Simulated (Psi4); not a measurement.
# MN15/def2-TZVPD (core potential, sweep point 4) run of AgF (SMILES [F][Ag])

What is the vertical electron affinity of AgF at MN15/def2-TZVPD (core potential, sweep point 4)? 

Program for the calculation: Psi4 1.11.

**1. Starting point**

The species is AgF (2 atoms), meant as a singlet with charge 0. SMILES: `[F][Ag]`. The coordinates come from a PBE0-D4/def2-TZVP relaxation.

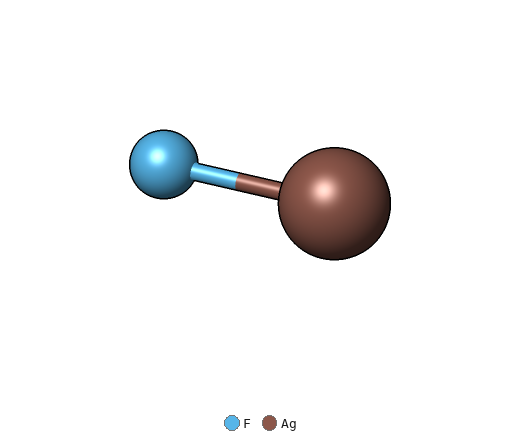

Viewed from a chosen angle; fluorine blue, silver brown.

**2. A single-point energy at MN15/def2-TZVPD (core potential, sweep point 4)**

Input file calc.dat:

```
memory 1.6 GB

molecule {
  F      1.62516447    -0.63173544     0.80426744
  Ag    -1.56941755     0.51797393    -0.79651956
  units au
  symmetry c1
}

set globals {
  basis                def2-TZVPD
  puream               true
  scf_type             pk
  dft_radial_points    99
  dft_spherical_points 590
}

E, wfn = energy("mn15", return_wfn=True)
```

Run with:

```sh
$ psi4 calc.dat calc.out -n 1
```

calc.out:

```text
[...]
    !!!  WARNING: ECP capability is in beta. Please check occupations closely.  !!!
[...]
  Running in c1 symmetry.
[...]
  Nuclear repulsion =   45.555955623270691
[...]
  Multiplicity = 1
[...]
  Nalpha       = 14
  Nbeta        = 14
[...]
    Number of basis functions: 80
[...]
   @RKS iter   1:  -246.31044475214134   -4.28439e-01   8.72601e-03 ADIIS/DIIS
[...]
   @RKS iter  10:  -246.48655624457334   -4.07855e-08   4.27921e-07 DIIS
[...]
    Orbital Energies [Eh]
    ---------------------
    Doubly Occupied:
       1A    -24.156534     2A     -3.680519     3A     -2.332034
       4A     -2.332034     5A     -2.329407     6A     -1.061486
       7A     -0.446206     8A     -0.424834     9A     -0.424834
      10A     -0.407854    11A     -0.407854    12A     -0.337163
      13A     -0.337163    14A     -0.330035
[...]
  @RKS Final Energy:  -246.48655624457334
   => Energetics <=
    Nuclear Repulsion Energy =             45.5559556232706910
    One-Electron Energy =                -491.9141106460394894
    Two-Electron Energy =                 213.8276349253946194
    DFT Exchange-Correlation Energy =     -13.9560361471991445
    Empirical Dispersion Energy =           0.0000000000000000
    VV10 Nonlocal Energy =                  0.0000000000000000
    Total Energy =                       -246.4865562445733360
[...]
 Multipole Moments:
 ------------------------------------------------------------------------------------
     Multipole            Electronic (a.u.)      Nuclear  (a.u.)        Total (a.u.)
 ------------------------------------------------------------------------------------
 L = 1.  Multiply by 2.5417464519 to convert [e a0] to [Debye]
 Dipole X            :         -0.0000000           -0.0000000           -0.0000000
 Dipole Y            :         -0.0000000            0.0000000           -0.0000000
 Dipole Z            :        -20.2651954           17.9231738           -2.3420216
 Magnitude           :                                                    2.3420216
[...]
```

Wall time 7.5 s (1 thread of Intel Xeon Platinum 8488C (Sapphire Rapids), shared host); peak memory 0.84 GiB.

**3. The doublet anion**

Input file calc.dat:

```
memory 1600 MB

molecule geom {
  -1 2
  F      1.62516447    -0.63173544     0.80426744
  Ag    -1.56941755     0.51797393    -0.79651956
  units au
  symmetry c1
}

set {
  basis def2-TZVPD
  reference uks
  puream true
  scf_type pk
  dft_radial_points 99
  dft_spherical_points 590
  maxiter 150
}

E, wfn = energy('mn15', return_wfn=True)
```

Run with:

```sh
$ psi4 calc.dat calc.out -n 1
```

calc.out:

```text
[...]
    !!!  WARNING: ECP capability is in beta. Please check occupations closely.  !!!
[...]
  Running in c1 symmetry.
[...]
  Nuclear repulsion =   45.555955623270691
[...]
  Multiplicity = 2
[...]
  Nalpha       = 15
  Nbeta        = 14
[...]
    Number of basis functions: 80
[...]
   @UKS iter   1:  -246.35787381867286   -4.75868e-01   8.72357e-03 DIIS/ADIIS
[...]
   @UKS iter  11:  -246.54070044626991   -2.11975e-08   3.57661e-07 DIIS
[...]
   @S^2 Observed:                7.531438099E-01
[...]
    Orbital Energies [Eh]
    ---------------------
    Alpha Occupied:
       1A    -23.957863     2A     -3.430180     3A     -2.079716
       4A     -2.079716     5A     -2.079490     6A     -0.868673
       7A     -0.234466     8A     -0.196513     9A     -0.196513
      10A     -0.156920    11A     -0.156920    12A     -0.123996
      13A     -0.123996    14A     -0.109191    15A      0.001620
    Alpha Virtual:
      16A      0.173546    17A      0.173546    18A      0.210279
      19A      0.270874    20A      0.326456    21A      0.339495
      22A      0.339495    23A      0.412858    24A      0.412858
      25A      0.444808    26A      0.555052    27A      0.622615
[...]
  @UKS Final Energy:  -246.54070044626991
   => Energetics <=
    Nuclear Repulsion Energy =             45.5559556232706910
    One-Electron Energy =                -498.4343482670495860
    Two-Electron Energy =                 220.4030187315707110
    DFT Exchange-Correlation Energy =     -14.0653265340617111
    Empirical Dispersion Energy =           0.0000000000000000
    VV10 Nonlocal Energy =                  0.0000000000000000
    Total Energy =                       -246.5407004462699092
[...]
 Multipole Moments:
 ------------------------------------------------------------------------------------
     Multipole            Electronic (a.u.)      Nuclear  (a.u.)        Total (a.u.)
 ------------------------------------------------------------------------------------
 L = 1.  Multiply by 2.5417464519 to convert [e a0] to [Debye]
 Dipole X            :         -0.0000002           -0.0000000           -0.0000002
 Dipole Y            :         -0.0000001            0.0000000           -0.0000001
 Dipole Z            :        -18.6099550           17.9231738           -0.6867811
 Magnitude           :                                                    0.6867811
[...]
```

It took 11 s on 1 thread of Intel Xeon Platinum 8488C (Sapphire Rapids), shared host; peak memory 0.84 GiB.

**4. Outcome**

Level: MN15/def2-TZVPD (core potential, sweep point 4).

| quantity | value |
| --- | --- |
| singlet AgF: total energy | -246.48656 Eh |
| singlet AgF: dipole moment | 5.95 D |
| singlet AgF: HOMO energy | -8.98 eV |
| singlet AgF: LUMO energy | -2.60 eV |
| singlet AgF: HOMO–LUMO gap | 6.38 eV |
| doublet anion: total energy | -246.54070 Eh |
| doublet anion: HOMO energy (highest over α and β) | 0.04 eV |
| doublet anion: LUMO energy (lowest over α and β) | 3.63 eV |
| doublet anion: ⟨S²⟩ | 0.753 |
| vertical electron affinity (to the doublet anion) | 1.473 eV |

**Reading.** At fixed nuclei the extra electron is bound by 1.47 eV (142 kJ/mol). The HOMO (doublet anion) lies at positive energy, 0.04 eV; only total energies tell whether the electron is bound.
